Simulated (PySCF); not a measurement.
```
atom    x (Å)    y (Å)    z (Å)
   C   3.3741   0.0547  -0.1307
   C   2.1161  -0.1906  -0.4433
   C   1.0948  -0.7431   0.5052
   C  -0.0059   0.2589   0.7067
   C  -1.2500   0.2076   0.2479
   C  -1.8268  -0.9072  -0.5734
   C  -2.2296   1.3075   0.5435
   H   4.0730   0.4597  -0.8432
   H   3.7628  -0.1458   0.8548
   H   1.7453   0.0246  -1.4371
   H   0.7015  -1.6786   0.1038
   H   1.5669  -0.9555   1.4674
   H   0.2985   1.1263   1.2793
   H  -2.6040  -1.4221  -0.0082
   H  -1.0789  -1.6347  -0.8713
   H  -2.2875  -0.5020  -1.4736
   H  -2.5908   1.7512  -0.3844
   H  -1.7767   2.0889   1.1483
   H  -3.0927   0.9094   1.0773
```

Geometry: GFN2-xTB.

All numbers below come from PBE0/def2-SVPD, SCF density, gas phase (PySCF 2.14.0).

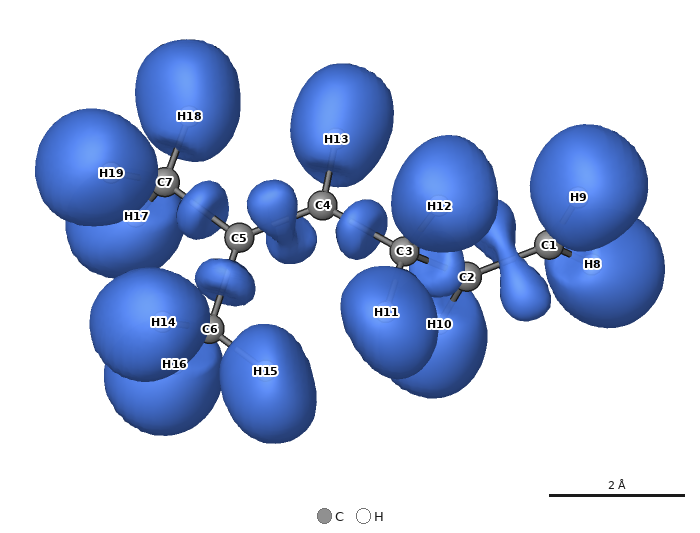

C7H12 (SMILES C=CCC=C(C)C). Isosurface of the electron localisation function at 0.8 (blue), seen at a tilt. Core shells and regions of very low density are left out.

**What do the ELF domains correspond to?**

The surface consists of six regions between bonded C–C atoms (shared pairs) and twelve regions around hydrogen nuclei.

Values along some short contacts:
C–C (1.32 Å): the ELF peaks at about 0.95 between the atoms (a multiple bond). C–H (1.08 Å): the ELF climbs to about 1 towards the hydrogen, as it does in any bond to H (a covalent bond by its length).

Run time: the TDDFT PBE0/def2-SVPD run behind this (19 atoms in its input) took 42 s (wall time) on one thread of Intel Xeon Platinum 8488C, with a peak memory of 0.94 GiB. The host was shared with other jobs.
